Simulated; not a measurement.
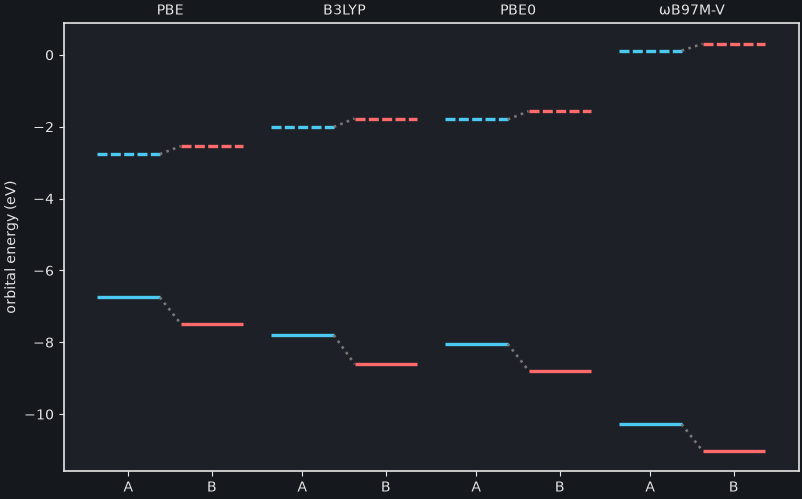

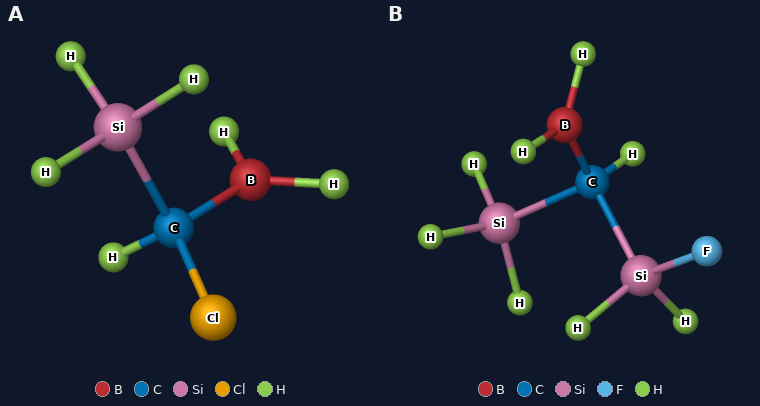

One change: A, CH₆BClSi (SMILES B[C@H]([SiH3])Cl), becomes B, CH₈BFSi₂ (SMILES B[C@H]([SiH3])[SiH2]F). Cl on C is replaced by SiH₂F (bound through Si). HOMO (solid) and LUMO (dashed) computed in def2-TZVPP at PBE0-D4/def2-TZVP geometries, both minima by their frequencies, gas phase. Empty levels above zero depend strongly on the basis.

What does the change do to HOMO and LUMO?

Answer. PBE: the HOMO falls by 0.73 eV, the LUMO rises by 0.22 eV, and the separation goes from 3.98 to 4.94 eV. B3LYP: the HOMO falls by 0.81 eV, the LUMO rises by 0.24 eV, and the separation goes from 5.79 to 6.83 eV. PBE0: the HOMO falls by 0.74 eV, the LUMO rises by 0.23 eV, and the separation goes from 6.24 to 7.22 eV. ωB97M-V: the HOMO falls by 0.75 eV, the LUMO rises by 0.19 eV, and the separation goes from 10.39 to 11.33 eV.

Do the functionals agree on the effect?

Answer. They agree on the direction for both levels; the HOMO shift lies between −0.81 and −0.73 eV and the LUMO shift between 0.19 and 0.24 eV, while the separations themselves differ by up to 6.4 eV between functionals.

Note: one conformer of each flexible molecule.
